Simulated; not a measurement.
## Simulated STM of H-BN-H chair, 3 layers, AB

Wanted: filled- and empty-state images of H-BN-H chair, 3 layers, AB.

Calculated with an electronic-structure code; plane-wave DFT, PBE-D3(BJ), built-in PAW, in the first sound run; inputs show where later runs differ.

## (1) The starting structure

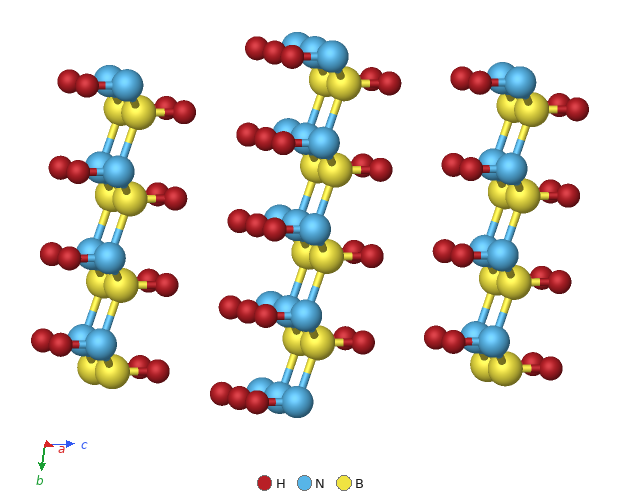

Start, viewed from the side, with the c axis across the page; hydrogen red, nitrogen blue, boron yellow. 2×4×1 cells are drawn. Some periodic images of atoms are drawn too.

The cell holds 12 atoms: 6 H, 3 N and 3 B. Its edges and angles: a = 2.557 Å, b = 2.557 Å, c = 56.360 Å, α = 90.0°, β = 90.0°, γ = 120.0°. Vacuum lies along c.

Coordinates:

```cif
data_structure
_symmetry_space_group_name_H-M 'P 1'
_symmetry_Int_Tables_number 1
_cell_length_a 2.5575
_cell_length_b 2.5575
_cell_length_c 56.3600
_cell_angle_alpha 90.000
_cell_angle_beta 90.000
_cell_angle_gamma 120.000
_cell_volume 319.25
loop_
_atom_site_label
_atom_site_type_symbol
_atom_site_fract_x
_atom_site_fract_y
_atom_site_fract_z
_atom_site_occupancy
H1 H 0.66667 0.33333 0.38769 1
N2 N 0.66667 0.33333 0.40578 1
B3 B 0.33333 0.66667 0.41495 1
H4 H 0.33333 0.66667 0.43536 1
H5 H 0.00000 0.00000 0.47617 1
N6 N 0.00000 0.00000 0.49426 1
B7 B 0.66667 0.33333 0.50343 1
H8 H 0.66667 0.33333 0.52383 1
H9 H 0.66667 0.33333 0.56464 1
N10 N 0.66667 0.33333 0.58274 1
B11 B 0.33333 0.66667 0.59191 1
H12 H 0.33333 0.66667 0.61231 1
```

## (2) Relaxing the slab

The starting cell is a guess, so the in-plane lattice and the atoms are relaxed first, with the slab cut off from its images along the normal.

The input, input.yaml:

```yaml
crystal:
  lattice:
    - [2.5575, 0.0, 0.0]
    - [-1.27875, 2.2148599702, 0.0]
    - [0.0, 0.0, 56.3599999978]
  atoms:
    - { symbol: H, position: [0.6666666667, 0.3333333333, 0.3876863024] }
    - { symbol: "N", position: [0.6666666667, 0.3333333333, 0.4057842441] }
    - { symbol: B, position: [0.3333333333, 0.6666666667, 0.4149515023] }
    - { symbol: H, position: [0.3333333333, 0.6666666667, 0.4353560445] }
    - { symbol: H, position: [0.0, 0.0, 0.4761651289] }
    - { symbol: "N", position: [0.0, 0.0, 0.4942630707] }
    - { symbol: B, position: [0.6666666667, 0.3333333333, 0.5034303288] }
    - { symbol: H, position: [0.6666666667, 0.3333333333, 0.5238348711] }
    - { symbol: H, position: [0.6666666667, 0.3333333333, 0.5646439555] }
    - { symbol: "N", position: [0.6666666667, 0.3333333333, 0.5827418973] }
    - { symbol: B, position: [0.3333333333, 0.6666666667, 0.5919091554] }
    - { symbol: H, position: [0.3333333333, 0.6666666667, 0.6123136976] }
  periodic: [true, true, false]
kpoints:
  mp_grid: { grid: [12, 12, 1] }
hamiltonian:
  xc: pbe
  dispersion: d3bj
scf:
  occupations: { method: fermi_dirac, width: 0.05 }
  convergence: { dr2_threshold: 1.0e-09 }
relax:
  f_tol: 0.015
  max_steps: 90
  cell: {}
output:
  write_potential: true
  write_density: true
  volumetric_format: npy
```

The run is started by

```console
$ dft run input.yaml --threads 2 --pin off --max-ram 3072MiB --backend cpu --events-out ev --progress --plain --runs-dir out
```

Numbers of over 12 decimals in the logs are rounded to 6 here.

Log:

```text
Warning: relax.cell: scf.convergence.dr2_threshold = 1e-9 eV is looser than the 2.3370146522e-10 eV advised for a relaxation that steers and ends on the stress (1e-10 eV for each atom of the cell: 12, times the square of relax.cell.stress_2d_tol = 0.05 N/m over 22.7 Å (the atoms' height at the walk's start and 5 Å past either face), 2.207e-2 GPa, over a crystal's default 0.05). What an SCF threshold leaves in a stress goes as its square root, and in the free energy as the threshold itself, and one threshold admits the most on a small cell: [figures from the program's tests cut] Set scf.convergence.dr2_threshold to 2.3370146522e-10 eV or tighter. [rest of the remark cut]
Engine: dft, aarch64-unknown-linux-gnu
Pseudopotentials: kind: paw
Pseudopotential: H, paw, valence charge 1, recommended cutoff 420 eV (normal), H.paw
Pseudopotential: N, paw, valence charge 5, recommended cutoff 420 eV (normal), N.paw
Pseudopotential: B, paw, valence charge 3, recommended cutoff 420 eV (normal), B.paw
Functional definition: PBE
  parameter kappa = 0.804
  parameter beta = 0.066725
  exchange = pbe_x(kappa = kappa, mu = beta*pi^2/3)
  correlation = pbe_c(beta = beta)
Crystal: 12 atoms, lattice volume = 319.251 Å³
Basis set: ecut = 420 eV, 6387 PW (Γ), exchange–correlation on 36×36×768 points (8 copies of the dense FFT grid, shifted against one another)
Bands: 27, of which v1, the nominal top of the filled ones, is band 15 counted from 1 (14 counted from 0)
Symmetry: 6 space group operations
Space group: P3m1 (ITA 156), of the structure as read, at distance tolerance 6.8e-5 Å
k-points: 19 of 144 (time reversal used)
Non-local potential: H, projectors of the file, l = 0: 2, l = 1: 1
Non-local potential: N, projectors of the file, l = 0: 2, l = 1: 2, l = 2: 1
Non-local potential: B, projectors of the file, l = 0: 2, l = 1: 2, l = 2: 1
PAW form: soft (Blöchl's): semilocal exchange-correlation on the pseudo side does not see the compensation charge
PAW one-centre angular grid: H, 110 points (default); XC on 64 Gauss nodes
PAW one-centre angular grid: N, 110 points (default); XC on 64 Gauss nodes
PAW one-centre angular grid: B, 110 points (default); XC on 64 Gauss nodes
Initial density: superposition of atomic densities (neutral atoms: chi_scale 0, normalization atom), corrected by the library's trained network
Initial wavefunctions: pseudopotential atomic-orbital guess
Functional: x = pbe(κ = 0.804, μ = 0.219515), c = pbe(β = 0.066725)
SCF iter   1: F=—  HF=-1722.262135 eV  |F-HF|=—  |Δ(HF+E_count)|=         —  Δρ=4.89e-3  dr2=2.97e-1  ethr=1.77e-3  ⟨swp⟩=13.1  Hψ=4553  notcnv=0  defer=43
preconditioner: auto → LDOS  [insulator: Δε(μ)=0.172 eV  Ē_g=14.673 eV  σ=0.050 eV  W_gap=0.50  n_scr=32 (ndim 8)  ℏωp=11.4 eV  f_vac=0.720  D(μ)=0.27/eV (n_scr^D=6)  ε∞_Penn≈1.6  β→1.0]
SCF iter   2: F=—  HF=-1722.289327 eV  |F-HF|=—  |Δ(HF+E_count)|=   2.72e-2  Δρ=5.19e-3  dr2=7.62e-1  ethr=9.89e-4  ⟨swp⟩=4.5  Hψ=1268  notcnv=0  defer=91  recentre
SCF iter   3: F=—  HF=-1722.232883 eV  |F-HF|=—  |Δ(HF+E_count)|=   5.64e-2  Δρ=1.63e-3  dr2=9.25e-2  ethr=9.89e-4  ⟨swp⟩=3.7  Hψ=1129  notcnv=0  defer=97
SCF iter   4: F=—  HF=-1722.236450 eV  |F-HF|=—  |Δ(HF+E_count)|=   3.57e-3  Δρ=1.11e-3  dr2=2.21e-2  ethr=3.08e-4  ⟨swp⟩=3.4  Hψ=898  notcnv=0  defer=100
SCF iter   5: F=—  HF=-1722.230582 eV  |F-HF|=—  |Δ(HF+E_count)|=   5.87e-3  Δρ=3.99e-4  dr2=1.26e-3  ethr=7.36e-5  ⟨swp⟩=2.5  Hψ=755  notcnv=0  defer=100
SCF iter   6: F=—  HF=-1722.230630 eV  |F-HF|=—  |Δ(HF+E_count)|=   4.80e-5  Δρ=1.82e-4  dr2=3.47e-3  ethr=4.18e-6  ⟨swp⟩=3.4  Hψ=1166  notcnv=0  defer=89
SCF iter   7: F=—  HF=-1722.231015 eV  |F-HF|=—  |Δ(HF+E_count)|=   3.85e-4  Δρ=3.28e-4  dr2=6.47e-3  ethr=4.18e-6  ⟨swp⟩=2.9  Hψ=844  notcnv=0  defer=89
SCF iter   8: F=—  HF=-1722.230705 eV  |F-HF|=—  |Δ(HF+E_count)|=   3.10e-4  Δρ=1.66e-4  dr2=1.98e-3  ethr=4.18e-6  ⟨swp⟩=2.3  Hψ=654  notcnv=0  defer=89
SCF iter   9: F=—  HF=-1722.230681 eV  |F-HF|=—  |Δ(HF+E_count)|=   2.31e-5  Δρ=9.45e-5  dr2=8.72e-5  ethr=4.18e-6  ⟨swp⟩=2.7  Hψ=701  notcnv=0  defer=89
SCF iter  10: F=—  HF=-1722.230606 eV  |F-HF|=—  |Δ(HF+E_count)|=   7.53e-5  Δρ=2.68e-5  dr2=9.56e-6  ethr=2.91e-7  ⟨swp⟩=3.3  Hψ=1006  notcnv=0  defer=91
SCF iter  11: F=—  HF=-1722.230605 eV  |F-HF|=—  |Δ(HF+E_count)|=   9.81e-7  Δρ=1.03e-5  dr2=6.96e-7  ethr=3.19e-8  ⟨swp⟩=2.5  Hψ=719  notcnv=0  defer=91
SCF iter  12: F=—  HF=-1722.230647 eV  |F-HF|=—  |Δ(HF+E_count)|=   4.17e-5  Δρ=4.31e-6  dr2=1.11e-6  ethr=2.32e-9  ⟨swp⟩=3.2  Hψ=815  notcnv=0  defer=91
SCF iter  13: F=—  HF=-1722.230647 eV  |F-HF|=—  |Δ(HF+E_count)|=   5.37e-7  Δρ=1.62e-6  dr2=1.64e-7  ethr=2.32e-9  ⟨swp⟩=1.4  Hψ=455  notcnv=0  defer=91
SCF iter  14: F=—  HF=-1722.230648 eV  |F-HF|=—  |Δ(HF+E_count)|=   1.18e-7  Δρ=1.26e-6  dr2=6.01e-8  ethr=5.45e-10  ⟨swp⟩=2.1  Hψ=545  notcnv=0  defer=91
SCF iter  15: F=—  HF=-1722.230648 eV  |F-HF|=—  |Δ(HF+E_count)|=   1.83e-8  Δρ=6.13e-7  dr2=2.59e-8  ethr=2.00e-10  ⟨swp⟩=2.1  Hψ=508  notcnv=0  defer=91
SCF iter  16: F=-1722.230648 eV  HF=-1722.230648 eV  |F-HF|=1.01e-8  |Δ(HF+E_count)|=   2.64e-8  Δρ=2.86e-7  dr2=8.24e-10  ethr=3.33e-12  ⟨swp⟩=9.9  Hψ=3348  notcnv=0
SCF 1 converged in 16 iterations: F = -1722.230648 eV  dr2 = 8.24e-10
  greatest PAW one-centre occupation: 0.795 electrons in one spin orbital (limit 2), on the N atom at site 9 (counted from 0), in its partial waves of l = 0
relax step   1: F+E_penalty+E_count = -1722.23064756 eV  Δ(F+E_penalty+E_count) = +0.000e0 eV  max|allowed force component| = 1.411e0 eV/Å  Δτ_max = 0.0000 Å  P = +5.411 N/m  Ω = 319.251 Å³  fix = [c, alpha, beta]  reactions: c +0.000 N/m  (16 SCF iters, accepted)
Crystal: 12 atoms, lattice volume = 321.977 Å³
Basis set: ecut = 420 eV, 6447 PW (Γ), exchange–correlation on 36×36×768 points (8 copies of the dense FFT grid, shifted against one another)
Initial density: handed on by an earlier stage of this run
Initial wavefunctions: those handed on with the density
SCF iter   1: F=—  HF=-1722.533738 eV  |F-HF|=—  |Δ(HF+E_count)|=         —  Δρ=2.14e-2  dr2=1.19e0  ethr=3.10e-3  ⟨swp⟩=7.2  Hψ=3234  notcnv=0  defer=31
preconditioner: auto → LDOS  [insulator: Δε(μ)=0.176 eV  Ē_g=14.738 eV  σ=0.050 eV  W_gap=0.61  n_scr=32 (ndim 8)  ℏωp=11.3 eV  f_vac=0.741  D(μ)=0.37/eV (n_scr^D=8)  ε∞_Penn≈1.6  β→1.0]
SCF iter   2: F=—  HF=-1722.707013 eV  |F-HF|=—  |Δ(HF+E_count)|=   1.73e-1  Δρ=1.13e-2  dr2=2.19e0  ethr=3.10e-3  ⟨swp⟩=4.0  Hψ=1229  notcnv=0  defer=107
[...]
relax step   5: F+E_penalty+E_count = -1722.38913987 eV  Δ(F+E_penalty+E_count) = -2.334e-4 eV  max|allowed force component| = 2.325e-2 eV/Å  Δτ_max = 0.0228 Å  P = -0.074 N/m  Ω = 323.740 Å³  energy of the carried Pulay correction = -4.678e-3 eV  fix = [c, alpha, beta]  reactions: c -0.000 N/m  (11 SCF iters, accepted)
[...]
relax step   6: F+E_penalty+E_count = -1722.38936070 eV  Δ(F+E_penalty+E_count) = -2.208e-4 eV  max|allowed force component| = 1.186e-2 eV/Å  Δτ_max = 0.0105 Å  P = -0.032 N/m  Ω = 323.690 Å³  energy of the carried Pulay correction = -4.626e-3 eV  fix = [c, alpha, beta]  reactions: c -0.000 N/m  (11 SCF iters, accepted)
[...]
relax step   7: F+E_penalty+E_count = -1722.39428482 eV  Δ(F+E_penalty+E_count) = -4.924e-3 eV  max|allowed force component| = 1.087e-2 eV/Å  Δτ_max = 0.0000 Å  P = +0.111 N/m  Ω = 323.690 Å³  fix = [c, alpha, beta]  reactions: c +0.000 N/m  stress off target by 1.11e-1 N/m on what of the cell is left free  SCF on the basis re-selected at this cell (its energy is not comparable with the rows above)  (11 SCF iters)
[...]
relax step   8: F+E_penalty+E_count = -1722.39414967 eV  Δ(F+E_penalty+E_count) = +1.351e-4 eV  max|allowed force component| = 1.944e-2 eV/Å  Δτ_max = 0.0034 Å  P = -0.009 N/m  Ω = 323.829 Å³  energy of the carried Pulay correction = -1.438e-4 eV  fix = [c, alpha, beta]  reactions: c -0.000 N/m  (10 SCF iters, accepted)
[...]
relax step   9: F+E_penalty+E_count = -1722.39419548 eV  Δ(F+E_penalty+E_count) = -4.580e-5 eV  max|allowed force component| = 1.679e-3 eV/Å  Δτ_max = 0.0009 Å  P = +0.008 N/m  Ω = 323.794 Å³  energy of the carried Pulay correction = -1.074e-4 eV  fix = [c, alpha, beta]  reactions: c +0.000 N/m  (8 SCF iters, accepted)
iter 1 solved again at ethr=3.78e-7 eV; its pass at ethr=3.10e-3 eV (dr2=1.14e-4 eV) is discarded
SCF iter   1: F=—  HF=-1722.394248 eV  |F-HF|=—  |Δ(HF+E_count)|=         —  Δρ=2.08e-6  dr2=5.72e-9  ethr=3.78e-7  ⟨swp⟩=7.4  Hψ=6970  notcnv=0  defer=4
eigensolver tolerance schedule: the retry pair's looser diagonalisation over-reported the residual by 19859.70 of it (diagonalisation noise at an unbounded share of the residual, at the tolerance the schedule requests for it); recorded, not acted on — ethr = c·dr2/N_el stays at c = 1.0e-1
preconditioner: auto → LDOS  [insulator: Δε(μ)=0.195 eV  Ē_g=14.849 eV  σ=0.050 eV  W_gap=0.52  n_scr=32 (ndim 8)  ℏωp=11.3 eV  f_vac=0.737  D(μ)=0.84/eV (n_scr^D=12)  ε∞_Penn≈1.6  β→1.0]
SCF iter   2: F=—  HF=-1722.394290 eV  |F-HF|=—  |Δ(HF+E_count)|=   4.23e-5  Δρ=1.94e-6  dr2=8.40e-9  ethr=1.91e-11  ⟨swp⟩=5.6  Hψ=1755  notcnv=0
SCF iter   3: F=-1722.394290 eV  HF=-1722.394290 eV  |F-HF|=8.00e-10  |Δ(HF+E_count)|=  7.25e-10  Δρ=8.57e-7  dr2=7.59e-10  ethr=3.33e-12  ⟨swp⟩=21.3  Hψ=4876  notcnv=0
SCF 10 converged in 3 iterations: F = -1722.394290 eV  dr2 = 7.59e-10
relax step  10: F+E_penalty+E_count = -1722.39429002 eV  Δ(F+E_penalty+E_count) = -9.455e-5 eV  max|allowed force component| = 1.691e-3 eV/Å  Δτ_max = 0.0000 Å  P = +0.009 N/m  Ω = 323.794 Å³  fix = [c, alpha, beta]  reactions: c +0.000 N/m  stress off target by 9.26e-3 N/m on what of the cell is left free  SCF on the basis re-selected at this cell (its energy is not comparable with the rows above)  (3 SCF iters)
basis re-selected at this cell: Δ(F+E_penalty+E_count) = -9.455e-5 eV, ΔP = +0.001 N/m vs the last step (what re-selecting the basis moved, of the pressure what is left beyond the Pulay correction that the steps carried, after the strain that the cell walked since its last selection, with what the two solves' SCF thresholds leave and, on support functions, any second-order correction that the steps lacked; it is no m [...]
WARN: The output density's exchange-correlation potential varies sharply where the density is thin. Do not read a vacuum level from v_tot or v_xc, or from such a field of the output density. On a cell that repeats whose density bears no net charge and no dipole along the vacuum's axis use v_es (v_loc + v_h of the components); under efield.dipole_correction with no amplitude use v_es + v_field, which holds any externa [...]
SCF converged after 3 iterations
Free energy (F): -1722.394290 eV
Harris-Foulkes:  -1722.394290 eV  (|F-HF|=8.00e-10)
Internal energy: -1722.388163 eV  (E = F + TS)
E sigma→0 (E₀):  -1722.391227 eV
Entropy (-TS):   -0.006127 eV (-0.511 meV/atom)
Fermi energy:    -5.338658 eV
--- Per-component energies (eV) ---
  E_band       = -402.153598
  E_kinetic    = 635.340764
  E_local      = -138567.036096  (includes V_loc(G=0)·N_el)
  E_nonlocal   = 181.008630
  E_hartree    = 68917.753342
  E_xc         = -332.395814
  E_vxc        = -415.446761  (∫ρ·V_xc dr)
  E_paw        = -622.726629  (= ΣΔE_a)
  E_vpaw       = -71.517642  (= ΣTr[D̂ρ^β])
  E_aug_tail   = -0.007725  (compensation charges beyond the density's cutoff)
  E_ewald      = 68066.703926
  E_disp       = -1.028561  (pairwise vdW)
  E_smearing   = -0.006127  (= −TS)
  E_closure    = 0.000000  (closes the sum)
  Σ components = -1722.394290   (vs F -1722.394290, Δ=0.00e0)
--- Forces (eV/Å), atoms counted from 1 ---
  atom   1  H      0.00000000     0.00000000     0.00068404
  atom   2  N     -0.00000000     0.00000000    -0.00074657
  atom   3  B      0.00000000     0.00000000     0.00014416
  atom   4  H      0.00000000     0.00000000    -0.00015285
  atom   5  H      0.00000000    -0.00000000     0.00147287
  atom   6  N     -0.00000000     0.00000000    -0.00169111
  atom   7  B      0.00000000     0.00000000     0.00114465
  atom   8  H     -0.00000000     0.00000000    -0.00105496
  atom   9  H      0.00000000     0.00000000     0.00086925
  atom  10  N      0.00000000    -0.00000000    -0.00112257
  atom  11  B      0.00000000    -0.00000000     0.00099190
  atom  12  H      0.00000000     0.00000000    -0.00054357
  max |Σ_I F_I| component: 4.75e-6 eV/Å
--- 2D stress c σ (N/m, compression-positive) ---
        0.009263       0.000000      -0.000000
        0.000000       0.009263      -0.000000
       -0.000000      -0.000000       0.000000
  P = ½ c Tr σ = 0.0093 N/m
--- Band table (eV; the first three rows and the last of 19) ---
  k-point 0: bands = [... 11 lower, -7.1604, -6.7237, -5.5133, -5.1533, -5.1533, -3.4333, -2.7946, -2.1579, ... 8 higher]
  k-point 1: bands = [... 11 lower, -7.3742, -6.6488, -5.7741, -5.3633, -5.3480, -3.2347, -2.5895, -1.9599, ... 8 higher]
  k-point 2: bands = [... 11 lower, -7.9019, -7.3038, -6.4087, -5.8826, -4.8587, -2.6401, -1.9742, -1.3994, ... 8 higher]
  k-point 18: bands = [... 11 lower, -10.2974, -10.0667, -7.9244, -5.6326, -0.5776, 0.6466, 1.3550, 2.3462, ... 8 higher]
  the weakly bound empty levels are not read free of the cell's end (no_gap_told)
--- Relaxed structure (8 steps of the walk, 8 accepted, 2 SCFs on fresh bases) ---
  F+E_penalty+E_count = -1722.39429002 eV   max|allowed force component| = 1.691e-3 eV/Å   (the final SCF, on the basis selected at the relaxed cell)
  cell:  # Å, volume = 323.7936 Å³
    - [2.575629, 0, 0]
    - [-1.287815, 2.230560, 0]
    - [0, 0, 56.3599999978]
  atoms:
    - { symbol: H, position: [0.666667, 0.333333, 0.394986] }
    - { symbol: N, position: [0.666667, 0.333333, 0.413341] }
    - { symbol: B, position: [0.333333, 0.666667, 0.422361] }
    - { symbol: H, position: [0.333333, 0.666667, 0.443761] }
    - { symbol: H, position: [-1.9531701358458155e-17, -1.8503717076816687e-17, 0.474744] }
    - { symbol: N, position: [-1.9531701358458155e-17, -1.8503717076816687e-17, 0.493033] }
    - { symbol: B, position: [0.666667, 0.333333, 0.502050] }
    - { symbol: H, position: [0.666667, 0.333333, 0.523431] }
    - { symbol: H, position: [0.666667, 0.333333, 0.557585] }
    - { symbol: N, position: [0.666667, 0.333333, 0.575890] }
    - { symbol: B, position: [0.333333, 0.666667, 0.585336] }
    - { symbol: H, position: [0.333333, 0.666667, 0.606563] }
```

Elapsed: 3 min, on 2 threads of Arm Neoverse N1, shared host; peak memory 0.55 GiB.

The steps of the relaxation:

| step | energy less that of the first step (eV) | largest force component (eV/Å) | volume (Å³) |
| --- | --- | --- | --- |
| 1 | 0.0000 | 1.4110 | 319.25 |
| 2 | -0.1295 | 0.4845 | 321.98 |
| 3 | -0.1562 | 0.0305 | 323.89 |
| 4 | -0.1583 | 0.0549 | 323.89 |
| 5 | -0.1585 | 0.0232 | 323.74 |
| 6 | -0.1587 | 0.0119 | 323.69 |
| 7* | -0.1636 | 0.0109 | 323.69 |
| 8 | -0.1635 | 0.0194 | 323.83 |
| 9 | -0.1635 | 0.0017 | 323.79 |
| 10* | -0.1636 | 0.0017 | 323.79 |

Relaxation steps marked * repeat the geometry before them on a plane-wave basis chosen anew for their cell, so energy and pressure can jump there.

The run keeps the 6 symmetry operations that it works with, so distortions that break them were not tested.

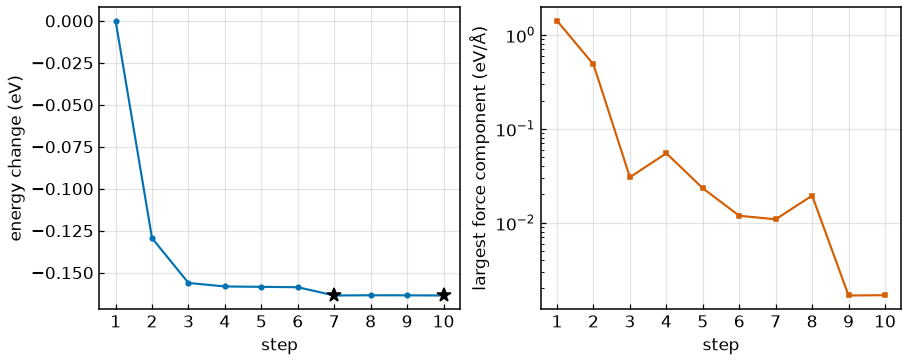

Energy and largest force along the relaxation. Stars mark steps on a basis chosen anew.

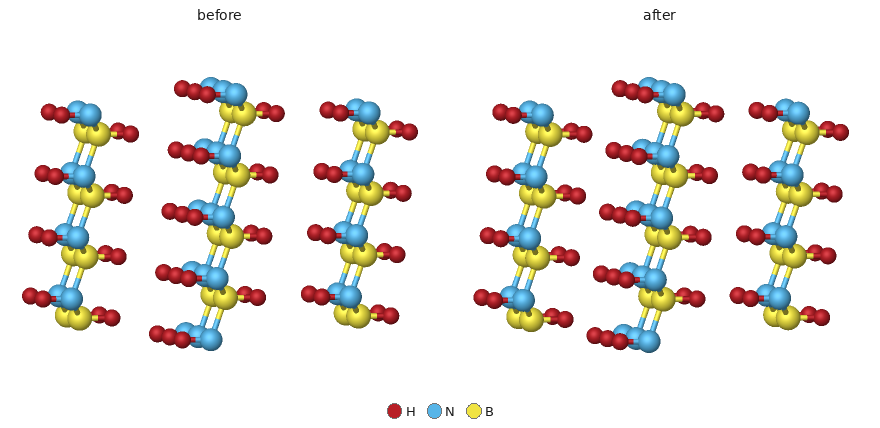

Before and after, at one scale.

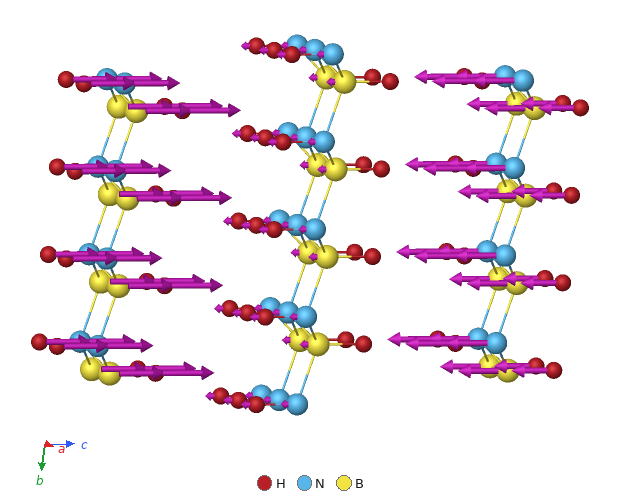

Displacements in the relaxation, exaggerated, measured against the changing cell; the longest in the cell stands for 0.47 Å. 2×4×1 cells are drawn. Some periodic images of atoms are drawn too.

| cell as run | before | after | change |
| --- | --- | --- | --- |
| a (Å) | 2.557 | 2.576 | +0.7 % |
| b (Å) | 2.557 | 2.576 | +0.7 % |

The atoms that moved most (Å, along periodic axes as changes of fractional coordinates times the final cell, across vacuum about the mean position):

| atom | dx | dy | dz | length |
| --- | --- | --- | --- | --- |
| H4 | 0.000 | 0.000 | 0.474 | 0.474 |
| N2 | 0.000 | 0.000 | 0.426 | 0.426 |
| B3 | 0.000 | 0.000 | 0.418 | 0.418 |
| H1 | 0.000 | 0.000 | 0.411 | 0.411 |
| H9 | 0.000 | 0.000 | -0.398 | 0.398 |
| N10 | 0.000 | 0.000 | -0.386 | 0.386 |
| B11 | 0.000 | 0.000 | -0.370 | 0.370 |
| H12 | 0.000 | 0.000 | -0.324 | 0.324 |

Numbers from this step:

* energy at zero smearing: -1722.3912 eV

The lattice constant a goes from 2.557 to 2.576 Å.

(Part 1 of 3 ends here.)

[Logs are printed without paths, hosts, clocks, repeated set-up lines and the standing remarks that a program may print on its own settings, such as how far it seeks lower states.]

[Hosts, paths, dates, database ids (printed as entryN), source tags and the programs' standing remarks are cut or masked in the printed files.]
